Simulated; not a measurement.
# TaSn2: what a guessed cell relaxes into, part 3 of 3

The task: take a trial cell of TaSn2 to zero force and stress.

DFT PBE, scalar-relativistic, plane waves, PAW.

### Step 4. Coarse relaxation, continued

The end of the coarse run is made exact in the group found at a tolerance of 0.06 Å and reduced to its primitive cell.

The input, input.yaml:

```yaml
crystal:
  lattice:
    - [4.9632292462, 0.0, 0.0]
    - [0.0, 4.9632292462, 0.0]
    - [0.0, 0.0, 3.0716647063]
  atoms:
    - { symbol: Ta, position: [0.0, 0.0, 0.0] }
    - { symbol: Sn, position: [0.5, 0.0, 0.5] }
    - { symbol: Sn, position: [0.0, 0.5, 0.5] }
basis:
  ecutwfc: 420
kpoints:
  mp_grid: { grid: [4, 4, 6] }
hamiltonian:
  xc: pbe
scf:
  occupations: { method: gaussian, width: 0.1 }
  lower_state_search: "off"
output:
  forces: true
  stress: true
  eigenvalues: true
relax:
  adjacent_minimum: "off"
  f_tol: 0.04
  max_steps: 70
  cell: { stress_tol: 0.4 }
```

Started as:

```
dft run input.yaml --threads 1 --pin off --max-ram 2560MiB --backend cpu --events-out ev --progress --plain --runs-dir out
```

The program printed:

```text
Warning: RAYON_NUM_THREADS=1 ignored (pool sized by the plan → 1); use --threads N
Engine: dft, x86_64-unknown-linux-gnu
Pseudopotentials: kind: paw
Pseudopotential: Ta, paw, valence charge 13, recommended cutoff 420 eV (normal), Ta.paw
Pseudopotential: Sn, paw, valence charge 14, recommended cutoff 420 eV (normal), Sn.paw
Functional definition: PBE
  parameter kappa = 0.804
  parameter beta = 0.06672455060314922
  exchange = pbe_x(kappa = kappa, mu = beta*pi^2/3)
  correlation = pbe_c(beta = beta)
Crystal: 3 atoms, lattice volume = 75.666 Å³
Basis set: ecut = 420 eV, 1503 PW (Γ), exchange–correlation on 72×72×48 points (8 copies of the dense FFT grid, shifted against one another)
Bands: 25, of which v1, the nominal top of the filled ones, is band 21 counted from 1 (20 counted from 0)
Symmetry: 16 space group operations
Space group: P4/mmm (ITA 123), of the structure as read, at distance tolerance 4.2e-5 Å
k-points: 24 of 96
Non-local potential: Ta, projectors of the file, l = 0: 3, l = 1: 2, l = 2: 2, l = 3: 1
Non-local potential: Sn, projectors of the file, l = 0: 2, l = 1: 2, l = 2: 2, l = 3: 2
PAW form: soft (Blöchl's): semilocal exchange-correlation on the pseudo side does not see the compensation charge
PAW one-centre angular grid: Ta, 590 points (default); XC on 64 Gauss nodes
PAW one-centre angular grid: Sn, 590 points (default); XC on 64 Gauss nodes
Initial density: superposition of atomic densities (neutral atoms: chi_scale 0, normalization atom), corrected by the library's trained network
Initial wavefunctions: pseudopotential atomic-orbital guess
Functional: x = pbe(κ = 0.804, μ = 0.2195149727645171), c = pbe(β = 0.06672455060314922)
SCF iter   1: F=—  HF=-21980.054279 eV  |F-HF|=—  |Δ(HF+E_count)|=         —  Δρ=3.89e-3  dr2=2.83e-2  ethr=1.77e-3  ⟨swp⟩=5.8  Hψ=2696  notcnv=0
preconditioner: auto → LDOS  [metal: Δε(μ)=0.033 eV  Ē_g=16.602 eV  σ=0.100 eV  W_gap=0.18  n_scr=18 (ndim 8)  ℏωp=24.5 eV  f_vac=0.025  D(μ)=2.81/eV (n_scr^D=22)  β→1.0]
SCF iter   2: F=—  HF=-21980.049631 eV  |F-HF|=—  |Δ(HF+E_count)|=   4.65e-3  Δρ=1.83e-3  dr2=1.76e-3  ethr=6.89e-5  ⟨swp⟩=2.2  Hψ=1007  notcnv=0  defer=1
SCF iter   3: F=—  HF=-21980.049442 eV  |F-HF|=—  |Δ(HF+E_count)|=   1.90e-4  Δρ=5.59e-4  dr2=3.93e-4  ethr=4.28e-6  ⟨swp⟩=2.0  Hψ=1085  notcnv=0  defer=1
SCF iter   4: F=—  HF=-21980.049377 eV  |F-HF|=—  |Δ(HF+E_count)|=   6.46e-5  Δρ=2.46e-4  dr2=1.31e-4  ethr=9.59e-7  ⟨swp⟩=2.6  Hψ=1007  notcnv=0  defer=1
SCF iter   5: F=—  HF=-21980.049353 eV  |F-HF|=—  |Δ(HF+E_count)|=   2.38e-5  Δρ=5.74e-5  dr2=5.18e-6  ethr=3.19e-7  ⟨swp⟩=2.0  Hψ=708  notcnv=0  defer=1
SCF iter   6: F=—  HF=-21980.049354 eV  |F-HF|=—  |Δ(HF+E_count)|=   3.28e-7  Δρ=1.20e-5  dr2=1.26e-7  ethr=1.26e-8  ⟨swp⟩=2.1  Hψ=772  notcnv=0  defer=1
SCF iter   7: F=-21980.049354 eV  HF=-21980.049354 eV  |F-HF|=8.19e-10  |Δ(HF+E_count)|=   2.14e-9  Δρ=2.23e-6  dr2=3.03e-9  ethr=2.44e-10  ⟨swp⟩=7.0  Hψ=2410  notcnv=0
SCF 1 converged in 7 iterations: F = -21980.049354 eV  dr2 = 3.03e-9
relax step   1: F+E_penalty+E_count = -21980.04935360 eV  Δ(F+E_penalty+E_count) = +0.000e0 eV  max|allowed force component| = 3.576e-29 eV/Å  Δτ_max = 0.0000 Å  P = +0.766 GPa  Ω = 75.666 Å³  (7 SCF iters, dr2 threshold 1.00e-7 eV, accepted)
Crystal: 3 atoms, lattice volume = 77.300 Å³
Basis set: ecut = 420 eV, 1511 PW (Γ), exchange–correlation on 72×72×48 points (8 copies of the dense FFT grid, shifted against one another)
Initial density: handed on by an earlier stage of this run
Initial wavefunctions: those handed on with the density
iter 1 solved again at ethr=8.91e-5 eV; its pass at ethr=3.10e-3 eV (dr2=3.65e-2 eV) is discarded
SCF iter   1: F=—  HF=-21980.070372 eV  |F-HF|=—  |Δ(HF+E_count)|=         —  Δρ=4.12e-3  dr2=3.60e-2  ethr=8.91e-5  ⟨swp⟩=1.1  Hψ=3369  notcnv=0
preconditioner: auto → LDOS  [metal: Δε(μ)=0.051 eV  Ē_g=16.598 eV  σ=0.100 eV  W_gap=0.28  n_scr=18 (ndim 8)  ℏωp=24.3 eV  f_vac=0.043  D(μ)=2.00/eV (n_scr^D=10)  β→1.0]
SCF iter   2: F=—  HF=-21980.064463 eV  |F-HF|=—  |Δ(HF+E_count)|=   5.91e-3  Δρ=9.27e-4  dr2=1.28e-3  ethr=8.77e-5  ⟨swp⟩=2.0  Hψ=717  notcnv=0
SCF iter   3: F=—  HF=-21980.064383 eV  |F-HF|=—  |Δ(HF+E_count)|=   7.96e-5  Δρ=3.22e-4  dr2=2.23e-4  ethr=3.11e-6  ⟨swp⟩=3.0  Hψ=1119  notcnv=0
SCF iter   4: F=—  HF=-21980.064370 eV  |F-HF|=—  |Δ(HF+E_count)|=   1.31e-5  Δρ=1.29e-4  dr2=2.22e-5  ethr=5.43e-7  ⟨swp⟩=2.2  Hψ=943  notcnv=0
SCF iter   5: F=—  HF=-21980.064365 eV  |F-HF|=—  |Δ(HF+E_count)|=   4.96e-6  Δρ=2.55e-5  dr2=9.05e-7  ethr=5.42e-8  ⟨swp⟩=2.0  Hψ=984  notcnv=0
SCF iter   6: F=-21980.064365 eV  HF=-21980.064365 eV  |F-HF|=1.72e-8  |Δ(HF+E_count)|=   1.92e-7  Δρ=5.96e-6  dr2=4.01e-8  ethr=7.32e-10  ⟨swp⟩=6.8  Hψ=2454  notcnv=0
SCF 2 converged in 6 iterations: F = -21980.064365 eV  dr2 = 4.01e-8
relax step   2: F+E_penalty+E_count = -21980.06436532 eV  Δ(F+E_penalty+E_count) = -1.501e-2 eV  max|allowed force component| = 1.988e-28 eV/Å  Δτ_max = 0.0000 Å  P = -0.576 GPa  Ω = 77.300 Å³  energy of the carried Pulay correction = -4.239e-4 eV  (6 SCF iters, dr2 threshold 3.00e-7 eV, accepted)
Crystal: 3 atoms, lattice volume = 76.490 Å³
Basis set: ecut = 420 eV, 1487 PW (Γ), exchange–correlation on 72×72×48 points (8 copies of the dense FFT grid, shifted against one another)
iter 1 solved again at ethr=7.12e-6 eV; its pass at ethr=3.10e-3 eV (dr2=2.92e-3 eV) is discarded
SCF iter   1: F=—  HF=-21980.064918 eV  |F-HF|=—  |Δ(HF+E_count)|=         —  Δρ=1.03e-3  dr2=3.13e-3  ethr=7.12e-6  ⟨swp⟩=1.8  Hψ=3325  notcnv=0
preconditioner: auto → LDOS  [metal: Δε(μ)=0.052 eV  Ē_g=16.562 eV  σ=0.100 eV  W_gap=0.27  n_scr=18 (ndim 8)  ℏωp=24.4 eV  f_vac=0.038  D(μ)=1.75/eV (n_scr^D=8)  β→1.0]
SCF iter   2: F=—  HF=-21980.064449 eV  |F-HF|=—  |Δ(HF+E_count)|=   4.69e-4  Δρ=5.13e-4  dr2=5.91e-4  ethr=7.12e-6  ⟨swp⟩=2.0  Hψ=745  notcnv=0
SCF iter   3: F=—  HF=-21980.064328 eV  |F-HF|=—  |Δ(HF+E_count)|=   1.20e-4  Δρ=9.24e-5  dr2=1.38e-5  ethr=1.44e-6  ⟨swp⟩=2.2  Hψ=815  notcnv=0
SCF iter   4: F=—  HF=-21980.064334 eV  |F-HF|=—  |Δ(HF+E_count)|=   5.74e-6  Δρ=2.66e-5  dr2=7.76e-7  ethr=3.36e-8  ⟨swp⟩=2.2  Hψ=1015  notcnv=0
SCF iter   5: F=-21980.064334 eV  HF=-21980.064334 eV  |F-HF|=8.77e-9  |Δ(HF+E_count)|=   1.90e-7  Δρ=6.28e-6  dr2=3.58e-8  ethr=7.32e-10  ⟨swp⟩=6.1  Hψ=2568  notcnv=0
SCF 3 converged in 5 iterations: F = -21980.064334 eV  dr2 = 3.58e-8
relax step   3: F+E_penalty+E_count = -21980.06433399 eV  Δ(F+E_penalty+E_count) = +3.132e-5 eV  max|allowed force component| = 3.997e-29 eV/Å  Δτ_max = 0.0000 Å  P = +0.495 GPa  Ω = 76.490 Å³  energy of the carried Pulay correction = -1.937e-4 eV  (5 SCF iters, dr2 threshold 3.00e-7 eV, rejected (line search))
Crystal: 3 atoms, lattice volume = 76.764 Å³
iter 1 solved again at ethr=4.93e-7 eV; its pass at ethr=3.10e-3 eV (dr2=2.02e-4 eV) is discarded
SCF iter   1: F=—  HF=-21980.065468 eV  |F-HF|=—  |Δ(HF+E_count)|=         —  Δρ=4.33e-4  dr2=2.82e-4  ethr=4.93e-7  ⟨swp⟩=3.1  Hψ=3404  notcnv=0
preconditioner: auto → LDOS  [metal: Δε(μ)=0.009 eV  Ē_g=16.576 eV  σ=0.100 eV  W_gap=0.05  n_scr=18 (ndim 8)  ℏωp=24.3 eV  f_vac=0.038  D(μ)=1.96/eV (n_scr^D=10)  β→1.0]
SCF iter   2: F=—  HF=-21980.065413 eV  |F-HF|=—  |Δ(HF+E_count)|=   5.52e-5  Δρ=2.05e-4  dr2=6.13e-5  ethr=4.93e-7  ⟨swp⟩=2.0  Hψ=1084  notcnv=0
SCF iter   3: F=—  HF=-21980.065402 eV  |F-HF|=—  |Δ(HF+E_count)|=   1.06e-5  Δρ=2.89e-5  dr2=7.67e-7  ethr=1.49e-7  ⟨swp⟩=2.3  Hψ=899  notcnv=0
SCF iter   4: F=—  HF=-21980.065403 eV  |F-HF|=—  |Δ(HF+E_count)|=   5.72e-7  Δρ=9.62e-6  dr2=6.66e-8  ethr=1.87e-9  ⟨swp⟩=2.0  Hψ=1058  notcnv=0
SCF iter   5: F=—  HF=-21980.065403 eV  |F-HF|=—  |Δ(HF+E_count)|=   1.94e-8  Δρ=2.21e-6  dr2=3.77e-9  ethr=1.63e-10  ⟨swp⟩=2.0  Hψ=995  notcnv=0
SCF iter   6: F=-21980.065403 eV  HF=-21980.065403 eV  |F-HF|=4.00e-11  |Δ(HF+E_count)|=   2.42e-9  Δρ=5.05e-7  dr2=2.69e-10  ethr=4.68e-12  ⟨swp⟩=4.5  Hψ=1887  notcnv=0
SCF 4 converged in 6 iterations: F = -21980.065403 eV  dr2 = 2.69e-10
relax step   4: F+E_penalty+E_count = -21980.06540304 eV  Δ(F+E_penalty+E_count) = -1.038e-3 eV  max|allowed force component| = 1.599e-28 eV/Å  Δτ_max = 0.0000 Å  P = +0.044 GPa  Ω = 76.764 Å³  energy of the carried Pulay correction = -2.755e-4 eV  (6 SCF iters, accepted)
Initial wavefunctions: pseudopotential atomic-orbital guess (no wavefunctions were taken with the density)
iter 1 solved again at ethr=1.73e-8 eV; its pass at ethr=3.10e-3 eV (dr2=7.10e-6 eV) is discarded
SCF iter   1: F=—  HF=-21980.065621 eV  |F-HF|=—  |Δ(HF+E_count)|=         —  Δρ=1.16e-4  dr2=3.56e-7  ethr=1.73e-8  ⟨swp⟩=4.0  Hψ=4583  notcnv=0
preconditioner: auto → LDOS  [metal: Δε(μ)=0.014 eV  Ē_g=16.572 eV  σ=0.100 eV  W_gap=0.08  n_scr=18 (ndim 8)  ℏωp=24.3 eV  f_vac=0.038  D(μ)=1.99/eV (n_scr^D=10)  β→1.0]
SCF iter   2: F=—  HF=-21980.065759 eV  |F-HF|=—  |Δ(HF+E_count)|=   1.37e-4  Δρ=6.16e-6  dr2=3.17e-8  ethr=8.69e-10  ⟨swp⟩=2.3  Hψ=1060  notcnv=0
SCF iter   3: F=—  HF=-21980.065759 eV  |F-HF|=—  |Δ(HF+E_count)|=   9.36e-9  Δρ=2.52e-6  dr2=4.52e-9  ethr=7.74e-11  ⟨swp⟩=2.0  Hψ=995  notcnv=0
SCF iter   4: F=-21980.065759 eV  HF=-21980.065759 eV  |F-HF|=5.09e-11  |Δ(HF+E_count)|=  2.84e-10  Δρ=3.39e-7  dr2=1.60e-10  ethr=4.68e-12  ⟨swp⟩=5.3  Hψ=2295  notcnv=0
SCF 5 converged in 4 iterations: F = -21980.065759 eV  dr2 = 1.60e-10
relax step   5: F+E_penalty+E_count = -21980.06575875 eV  Δ(F+E_penalty+E_count) = -3.557e-4 eV  max|allowed force component| = 2.104e-28 eV/Å  Δτ_max = 0.0000 Å  P = +0.045 GPa  Ω = 76.764 Å³  stress off target by 9.14e-2 GPa  SCF on the basis re-selected at this cell (its energy is not comparable with the rows above)  (4 SCF iters)
basis re-selected at this cell: Δ(F+E_penalty+E_count) = -3.557e-4 eV, ΔP = +0.001 GPa vs the last step (what re-selecting the basis moved, of the pressure what is left beyond the Pulay correction that the steps carried, after the strain that the cell walked since its last selection, with what the two solves' SCF thresholds leave and, on support functions, any second-order correction that the steps lacked; it is no measure of the basis error at this ecutwfc). This SCF's stress stands 9.14e-2 GPa from its target on what of the cell is left free (relax.cell.stress_tol is 4.00e-1 GPa) and its largest allowed force component is 2.10e-28 eV/Å (relax.f_tol is 4.00e-2 eV/Å): within both
SCF converged after 4 iterations
Free energy (F): -21980.065759 eV
Harris-Foulkes:  -21980.065759 eV  (|F-HF|=5.09e-11)
Internal energy: -21980.055804 eV  (E = F + TS)
E sigma→0 (E₀):  -21980.060781 eV
Entropy (-TS):   -0.009955 eV (-3.318 meV/atom)
Fermi energy:    12.264831 eV
--- Per-component energies (eV) ---
  E_band       = -333.209897
  E_kinetic    = 739.953322
  E_local      = -2776.011607  (includes V_loc(G=0)·N_el)
  E_nonlocal   = -49.639915
  E_hartree    = 1487.543019
  E_xc         = -982.775550
  E_vxc        = -395.385007  (∫ρ·V_xc dr)
  E_paw        = -16671.547169  (= ΣΔE_a)
  E_vpaw       = -827.213520  (= ΣTr[D̂ρ^β])
  E_aug_tail   = 0.000142  (compensation charges beyond the density's cutoff)
  E_ewald      = -3727.578047
  E_smearing   = -0.009955  (= −TS)
  E_closure    = -0.000000  (closes the sum)
  Σ components = -21980.065759   (vs F -21980.065759, Δ=0.00e0)
--- Forces (eV/Å), atoms counted from 1 ---
  atom   1  Ta    -0.00000000     0.00000000     0.00000000
  atom   2  Sn    -0.00000000     0.00000000     0.00000000
  atom   3  Sn     0.00000000     0.00000000     0.00000000
  max |Σ_I F_I| component: 1.64e-28 eV/Å
--- Stress (GPa, compression-positive) ---
        0.091403       0.000000       0.000000
        0.000000       0.091403       0.000000
        0.000000       0.000000      -0.046456
  P = ⅓ Tr σ = 0.0455 GPa (0.455 kbar)
--- Band table (eV; the first three rows and the last of 24) ---
  k-point 0: bands = ["-56.1435", "-22.7034", "-22.7034", "-22.3703", "-9.6904", "-9.6531", "-9.4894", "-9.4696", "-9.4090", "-9.4090", "-9.4045", "-9.3456", "-9.3343", "-9.3343", "1.2638", "4.2242", "8.9056", "8.9056", "9.3888", "11.5546", "13.7370", "13.7370", "14.2604", "14.2604", "14.4089"]
  k-point 1: bands = ["-56.1371", "-22.6904", "-22.6904", "-22.4989", "-9.6045", "-9.5642", "-9.4832", "-9.4480", "-9.4442", "-9.4442", "-9.3882", "-9.3668", "-9.3668", "-9.3425", "1.7885", "4.6840", "8.8812", "8.8812", "10.1935", "11.7698", "13.1472", "13.1472", "13.7064", "14.5005", "15.3632"]
  k-point 2: bands = ["-56.1241", "-22.7484", "-22.6644", "-22.6644", "-9.5137", "-9.5137", "-9.4924", "-9.4707", "-9.4476", "-9.4311", "-9.4311", "-9.3445", "-9.3364", "-9.2921", "3.3157", "6.1014", "8.5995", "8.5995", "9.2307", "11.8035", "12.2737", "13.6400", "13.6400", "13.8759", "16.2351"]
  k-point 23: bands = ["-56.1177", "-22.8648", "-22.6484", "-22.6484", "-9.5677", "-9.5275", "-9.5163", "-9.4789", "-9.4559", "-9.4559", "-9.4118", "-9.4118", "-9.2278", "-9.2278", "5.8290", "5.8290", "8.8278", "8.8278", "9.7160", "10.9465", "11.3833", "11.7942", "12.4730", "13.9063", "13.9063"]
--- Relaxed structure (4 steps of the walk, 3 accepted, 1 SCFs on fresh bases) ---
  F+E_penalty+E_count = -21980.06575875 eV   max|allowed force component| = 2.104e-28 eV/Å   (the final SCF, on the basis selected at the relaxed cell)
  cell:  # Å, volume = 76.7639 Å³
    - [5.047740925083941, 0.0, 0.0]
    - [0.0, 5.047740925083941, 0.0]
    - [0.0, 0.0, 3.01274737633373]
  atoms:
    - { symbol: Ta, position: [-1.2530448363859112e-35, -1.7178840498839107e-36, 0.0] }
    - { symbol: Sn, position: [0.49999999999999994, 1.0105200293434767e-36, 0.49999999999999994] }
    - { symbol: Sn, position: [6.871536199535644e-36, 0.49999999999999994, 0.49999999999999994] }
```

Run time: 7.3 s. Hardware: 1 thread of Intel Xeon Platinum 8488C (Sapphire Rapids), shared host; peak memory 0.44 GiB.

The steps of the relaxation:

```csv
step,E - E(step 1) (eV/cell),largest force component (eV/Å),pressure (GPa),volume (Å³)
1,0.0000,0.0000,0.77,75.67
2,-0.0150,0.0000,-0.58,77.30
3,-0.0150,0.0000,0.49,76.49
4,-0.0160,0.0000,0.04,76.76
5,-0.0164,0.0000,0.05,76.76
```

Step 1 is the start. Step 5 repeats the geometry before it on a plane-wave basis chosen anew for that cell, so its energy need not be comparable with the rows above. Step 3 was tried and not accepted.

|  | before | after | change |
| --- | --- | --- | --- |
| a (Å) | 4.963 | 5.048 | +1.7 % |
| b (Å) | 4.963 | 5.048 | +1.7 % |
| c (Å) | 3.072 | 3.013 | -1.9 % |
| volume (Å³/atom) | 25.22 | 25.59 | +1.5 % |
| shortest distance (Å) | 2.918 | 2.939 | +0.7 % |
| space group (0.01 Å) | P4/mmm | P4/mmm | same |

Forces and stress were held to the start's 16 operations: a distortion of lower symmetry was not tested.

### Step 5. Full relaxation

The end of the coarse run is made exact in the group found at a tolerance of 0.06 Å and reduced to its primitive cell.

The input, input.yaml:

```yaml
crystal:
  lattice:
    - [5.0477409251, 0.0, 0.0]
    - [0.0, 5.0477409251, 0.0]
    - [0.0, 0.0, 3.0127473763]
  atoms:
    - { symbol: Ta, position: [0.0, 0.0, 0.0] }
    - { symbol: Sn, position: [0.5, 0.0, 0.5] }
    - { symbol: Sn, position: [0.0, 0.5, 0.5] }
basis:
  ecutwfc: 420
kpoints:
  mp_grid: { grid: [10, 10, 16] }
hamiltonian:
  xc: pbe
scf:
  occupations: { method: gaussian, width: 0.1 }
output:
  forces: true
  stress: true
  eigenvalues: true
  write_density: true
  write_potential: true
  elf: true
  volumetric_format: npy
relax:
  adjacent_minimum: "off"
  f_tol: 0.01
  max_steps: 80
  cell: { stress_tol: 0.05 }
```

Started as:

```
dft run input.yaml --threads 1 --pin off --max-ram 2560MiB --backend cpu --events-out ev --progress --plain --runs-dir out
```

The program printed (excerpt; [...] marks lines left out):

```text
Warning: RAYON_NUM_THREADS=1 ignored (pool sized by the plan → 1); use --threads N
[...]
Pseudopotentials: kind: paw
Pseudopotential: Ta, paw, valence charge 13, recommended cutoff 420 eV (normal), Ta.paw
Pseudopotential: Sn, paw, valence charge 14, recommended cutoff 420 eV (normal), Sn.paw
Functional definition: PBE
[...]
Crystal: 3 atoms, lattice volume = 76.764 Å³
[...]
  F+E_penalty+E_count = -21980.04119233 eV   max|allowed force component| = 8.743e-30 eV/Å   (the final SCF, on the basis selected at the relaxed cell)
  cell:  # Å, volume = 76.5010 Å³
    - [5.034580657731014, -5.718629244768979e-35, 0.0]
    - [-5.718629244768979e-35, 5.034580657731014, 0.0]
    - [0.0, 0.0, 3.018146845138358]
  atoms:
    - { symbol: Ta, position: [4.071437078849126e-37, -9.80017028035657e-38, 0.0] }
    - { symbol: Sn, position: [0.5, 4.812756890155195e-38, 0.5] }
    - { symbol: Sn, position: [9.881676647044677e-37, 0.5, 0.5] }
```

It took 48 s on 1 thread of Intel Xeon Platinum 8488C (Sapphire Rapids), shared host; peak memory 0.63 GiB.

Step by step:

| step | E - E(step 1) (eV/cell) | largest force component (eV/Å) | pressure (GPa) | volume (Å³) |
| --- | --- | --- | --- | --- |
| 1 | 0.0000 | 0.0000 | -0.23 | 76.76 |
| 2 | -0.0004 | 0.0000 | 0.22 | 76.26 |
| 3 | -0.0006 | 0.0000 | -0.03 | 76.50 |
| 4 | -0.0005 | 0.0000 | -0.03 | 76.50 |

Step 1 is the start. Step 4 repeats the geometry before it on a plane-wave basis chosen anew for that cell, so its energy need not be comparable with the rows above.

|  | before | after | change |
| --- | --- | --- | --- |
| a (Å) | 5.048 | 5.035 | -0.3 % |
| b (Å) | 5.048 | 5.035 | -0.3 % |
| c (Å) | 3.013 | 3.018 | +0.2 % |
| volume (Å³/atom) | 25.59 | 25.50 | -0.3 % |
| shortest distance (Å) | 2.939 | 2.935 | -0.1 % |
| space group (0.01 Å) | P4/mmm | P4/mmm | same |

The run keeps the 16 symmetry operations of the start, so it could not have lowered the symmetry.

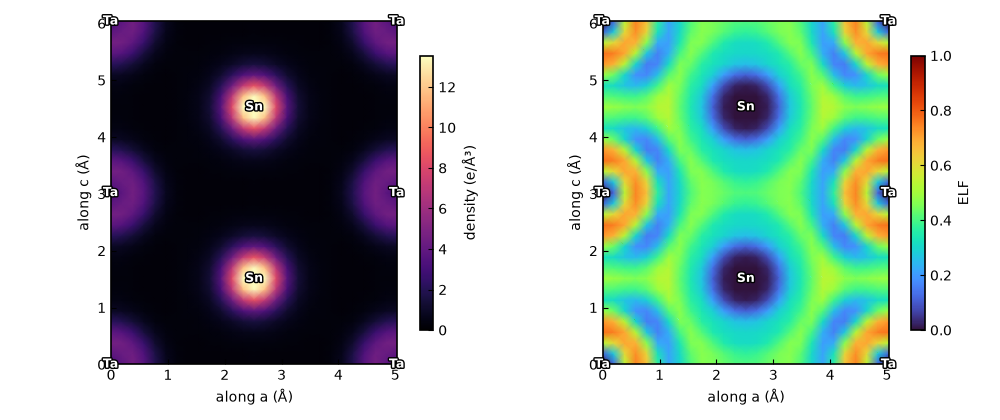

Density (left) and ELF (right) in a lattice plane of the grid's cell (edges 5.03 and 3.02 Å, at 0.000 of the third edge), which holds Ta and Sn. Only atoms in the plane are labelled; the density scale stops at 13.55 e/Å³. Both are smooth fields of the valence electrons: close to the nuclei they are not physical.

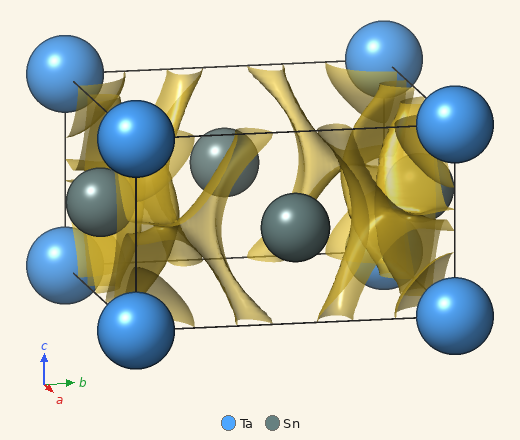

Surface of ELF = 0.43, drawn in one cell.

The highest ELF values outside the cores: 0.53 beside Sn, off the lines to its neighbours, 1.4 Å from Sn; 0.49 on the Ta–Ta line, 1.5 Å from Ta; 0.47 between the atoms, 1.5 Å from Sn.

### Step 6. Results

This closing draws on all 3 parts. Changes of volume or cell count from the first structure of part 1.

```
                              quantity                                                                      value
symmetry at the end (tolerance 0.05 Å)                                               space group P4/mmm (No. 123)
                     conventional cell  a = 5.035 Å, b = 5.035 Å, c = 3.018 Å, α = 90.00°, β = 90.00°, γ = 90.00°
                                volume                                                              25.50 Å³/atom
     energy over the elements, grey Sn                                                              +0.21 eV/atom
                       gap on the mesh                                                               none (metal)
```

**Reading.** The space group P4/mmm (No. 123) is kept, and the volume per atom shrinks by 45.4 % from the first guess. With a positive formation energy it can't be a ground state. No finished test with a distortion of lower symmetry is shown, so the end may be a saddle point. The runs treat Ta without spin-orbit coupling.
